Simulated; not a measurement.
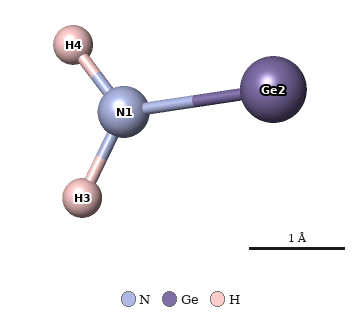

Figure 1. The starting structure (ball-and-stick view, seen at an oblique angle; atoms are numbered from 1 in the order of the input). Sticks mark near contacts. Bond lengths as drawn: Ge–N 1.83 Å and H–N 1.01 Å.

# GeNH2: geometry relaxation

- system: GeNH2, multiplicity 2
- method: PBE0/def2-SVP, UKS

Figures and captions count atoms from 1; the log counts them from 0 in places.

## Input file
```yaml
crystal:
  periodic: [false, false, false]
  atoms:
    - {symbol: "N", position_ang: [-1.179700, 0.092100, -0.683900]}
    - {symbol: Ge, position_ang: [-0.069700, -1.237600, -0.102500]}
    - {symbol: H, position_ang: [-2.029900, -0.124000, -1.176400]}
    - {symbol: H, position_ang: [-1.047800, 1.084700, -0.566600]}
basis:
  gaussian: {orbitals: def2-SVP}
magnetization: {spin_polarized: true, initial_magnetization: 1}
hamiltonian: {xc: {name: PBE0}}
relax: {}
```

Run on 1 thread of Arm Neoverse V1, 24 GiB of memory available, shared host.

Run as:
```bash
dft run in.yaml --threads 1 --pin off --max-ram 3480MiB --events-out events.jsonl --progress --plain --runs-dir runs
```

## Output
```
The last accepted step is kept in runs//last_step.txt (removed where the run ends without a failure and the disk answers)
Functional definition: PBE0
  name "PBE0"
  parameter a = 0.25
  parameter kappa = 0.804
  parameter beta = 0.06672455060314922
  exchange = (1 - a)*pbe_x(kappa = kappa, mu = beta*pi^2/3) + a*exact_x
  correlation = pbe_c(beta = beta)
602 factors; integrals over basis functions are off by at most 3.9e-4 eV
mean field evaluation 1: about -58017.2399 eV, gradient 3.7e1 eV
mean field evaluation 2: about -57990.8498 eV, gradient 7.4e1 eV
mean field evaluation 4: about -58022.8748 eV, gradient 1.7e0 eV
mean field evaluation 8: about -58022.8953 eV, gradient 3.8e-2 eV
mean field evaluation 16: about -58022.8954 eV, gradient 5.4e-5 eV
mean field -58022.89538555 eV, -2132.3020760878 hartree, gradient 5.4e-5 eV, S^2 0.755623; 2 other end points of the search recorded, 0 dependent functions left out
the calculation of the forces begins
reference -58022.89540576 eV, -2132.3020768305 hartree; 21, 20 occupied and 35, 36 virtual orbitals, 602 factors
relax step   1: F+E_penalty+E_count = -58022.89538555 eV  Δ(F+E_penalty+E_count) = +0.000e0 eV  max|allowed force component| = 6.131e-1 eV/Å  Δτ_max = 0.0000 Å  (40 SCF iters, accepted)
these checks for a lower state are left out or cut short: starts, cluster_reference, orbital_swaps, neighbouring_geometries, increment
602 factors; integrals over basis functions are off by at most 4.1e-4 eV
mean field -58022.90269675 eV, -2132.3023447697 hartree, gradient 3.3e-5 eV, S^2 0.755596; 0 other end points of the search recorded, 0 dependent functions left out
the calculation of the forces begins
reference -58022.90271705 eV, -2132.3023455157 hartree; 21, 20 occupied and 35, 36 virtual orbitals, 602 factors
relax step   2: F+E_penalty+E_count = -58022.90269675 eV  Δ(F+E_penalty+E_count) = -7.311e-3 eV  max|allowed force component| = 2.788e-1 eV/Å  Δτ_max = 0.0115 Å  (32 SCF iters, accepted)
these checks for a lower state are left out or cut short: starts, cluster_reference, orbital_swaps, neighbouring_geometries, increment
602 factors; integrals over basis functions are off by at most 4.2e-4 eV
mean field -58022.90233615 eV, -2132.3023315178 hartree, gradient 4.3e-5 eV, S^2 0.755568; 0 other end points of the search recorded, 0 dependent functions left out
the calculation of the forces begins
reference -58022.90235653 eV, -2132.3023322667 hartree; 21, 20 occupied and 35, 36 virtual orbitals, 602 factors
relax step   3: F+E_penalty+E_count = -58022.90233615 eV  Δ(F+E_penalty+E_count) = +3.606e-4 eV  max|allowed force component| = 2.145e-1 eV/Å  Δτ_max = 0.0383 Å  (32 SCF iters, rejected (line search))
these checks for a lower state are left out or cut short: starts, cluster_reference, orbital_swaps, neighbouring_geometries, increment
602 factors; integrals over basis functions are off by at most 4.2e-4 eV
mean field evaluation 32: about -58022.8945 eV, gradient 1.2e0 eV
mean field -58022.90562979 eV, -2132.3024525568 hartree, gradient 3.6e-5 eV, S^2 0.755572; 0 other end points of the search recorded, 0 dependent functions left out
the calculation of the forces begins
reference -58022.90565014 eV, -2132.3024533046 hartree; 21, 20 occupied and 35, 36 virtual orbitals, 602 factors
relax step   4: F+E_penalty+E_count = -58022.90562979 eV  Δ(F+E_penalty+E_count) = -2.933e-3 eV  max|allowed force component| = 2.758e-2 eV/Å  Δτ_max = 0.0192 Å  (30 SCF iters, accepted)
these checks for a lower state are left out or cut short: starts, cluster_reference, orbital_swaps, neighbouring_geometries, increment
602 factors; integrals over basis functions are off by at most 4.2e-4 eV
mean field -58022.90564945 eV, -2132.3024532794 hartree, gradient 5.6e-5 eV, S^2 0.755573; 0 other end points of the search recorded, 0 dependent functions left out
the calculation of the forces begins
reference -58022.90566980 eV, -2132.3024540269 hartree; 21, 20 occupied and 35, 36 virtual orbitals, 602 factors
relax step   5: F+E_penalty+E_count = -58022.90564945 eV  Δ(F+E_penalty+E_count) = -1.966e-5 eV  max|allowed force component| = 9.707e-4 eV/Å  Δτ_max = 0.0015 Å  (23 SCF iters, accepted)
```

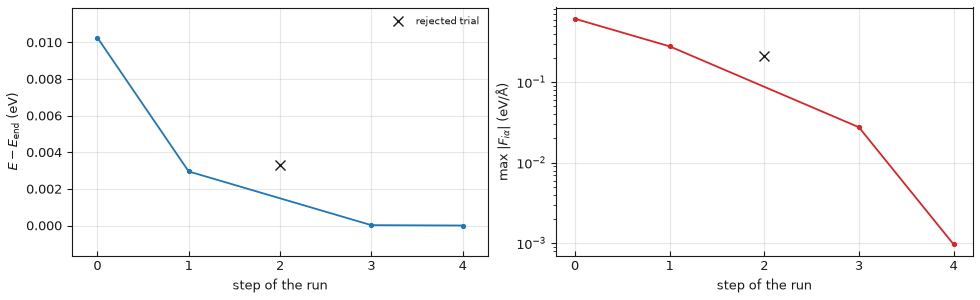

Figure 2. Progress of the relaxation, step by step (the first geometry is step 0 here and step 1 in the log).

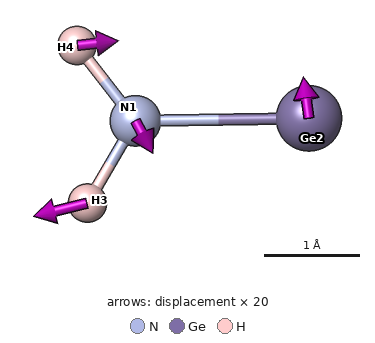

Figure 3. The starting structure with the displacements as pink arrows, magnified 20 times (ball-and-stick view, seen on its broad side). The two geometries are laid on each other by the best rigid fit. Over 4 geometry steps the energy falls by 0.010 eV. The largest force component goes from 0.61 to 0.00097 eV/Å. The line search rejected the trial step at point 2 (counted from 0) and went back. H3 moves most after the best rigid fit: 0.030 Å. Largest moves by element: H 0.030 Å, Ge 0.023 Å, N 0.020 Å. Among the contacts that change: N1–Ge2 1.827 → 1.815 Å, N1–H3 1.006 → 1.017 Å. Among the angles that change: Ge2–N1–H3 120.9° → 124.3°, Ge2–N1–H4 126.9° → 124.3°. (Atoms are counted from 1 in the order of the input.)

```
602 factors; integrals over basis functions are off by at most 4.2e-4 eV
mean field -58022.90564945 eV, -2132.3024532794 hartree, gradient 5.6e-5 eV, S^2 0.755573; 3 other end points of the search recorded, 0 dependent functions left out
the calculation of the forces begins
reference -58022.90566980 eV, -2132.3024540269 hartree; 21, 20 occupied and 35, 36 virtual orbitals, 602 factors
Total energy: -58022.90566980 eV, -2132.3024540269 hartree
Atom 0 at    -1.185713     0.072983    -0.686904 Å, force     0.000273    -0.000307     0.000170 eV/Å
Atom 1 at    -0.057512    -1.220320    -0.094818 Å, force    -0.000709     0.000971    -0.000371 eV/Å
Atom 2 at    -2.051485    -0.107427    -1.188602 Å, force     0.000111    -0.000203     0.000044 eV/Å
Atom 3 at    -1.032389     1.069965    -0.559076 Å, force     0.000325    -0.000461     0.000157 eV/Å
Dipole moment:    -0.242706     0.278202    -0.127363 e Å
```

## Trajectory as extended XYZ (Å, eV, eV/Å), 5 frames, from step=1 to step=5
```
4
Properties=species:S:1:pos:R:3:forces:R:3 step=1 energy=-58022.89539
N    -1.1797    0.0921   -0.6839    0.4599  -0.6131   0.2407
Ge   -0.0697   -1.2376   -0.1025   -0.1013   0.2486  -0.0490
H    -2.0299   -0.1240   -1.1764   -0.4422   0.0109  -0.2530
H    -1.0478    1.0847   -0.5666    0.0837   0.3536   0.0612
4
Properties=species:S:1:pos:R:3:forces:R:3 step=2 energy=-58022.90270
N    -1.1835    0.0852   -0.6781    0.1223  -0.2788   0.0356
Ge   -0.0658   -1.2314   -0.1019   -0.0336   0.1251  -0.0076
H    -2.0381   -0.1215   -1.1841   -0.1108   0.0728  -0.0518
H    -1.0397    1.0830   -0.5653    0.0221   0.0809   0.0237
4
Properties=species:S:1:pos:R:3:forces:R:3 step=3 energy=-58022.90234 accepted=F
N    -1.1665    0.0782   -0.7117   -0.2145   0.0501   0.0205
Ge   -0.0655   -1.2245   -0.0915    0.0428   0.0050  -0.0058
H    -2.0542   -0.1156   -1.1768    0.1618   0.0747   0.0383
H    -1.0408    1.0770   -0.5493    0.0100  -0.1298  -0.0530
4
Properties=species:S:1:pos:R:3:forces:R:3 step=4 energy=-58022.90563
N    -1.1846    0.0733   -0.6868   -0.0276   0.0095  -0.0134
Ge   -0.0581   -1.2211   -0.0950    0.0055  -0.0001   0.0027
H    -2.0510   -0.1079   -1.1881    0.0158   0.0022   0.0084
H    -1.0334    1.0709   -0.5594    0.0063  -0.0116   0.0024
4
Properties=species:S:1:pos:R:3:forces:R:3 step=5 energy=-58022.90565
N    -1.1857    0.0730   -0.6869    0.0003  -0.0003   0.0002
Ge   -0.0575   -1.2203   -0.0948   -0.0007   0.0010  -0.0004
H    -2.0515   -0.1074   -1.1886    0.0001  -0.0002   0.0000
H    -1.0324    1.0700   -0.5591    0.0003  -0.0005   0.0002
```

## Summary

- outcome: converged
- total energy: −2132.302454 hartree
- basis functions: 56
- largest force: 0.001 eV/Å
- ⟨S²⟩: 0.756
- SCF solution under orbital rotations: stable
- dipole moment: 1.88 D
- wall time: 13 s
- peak memory: 0.13 GiB
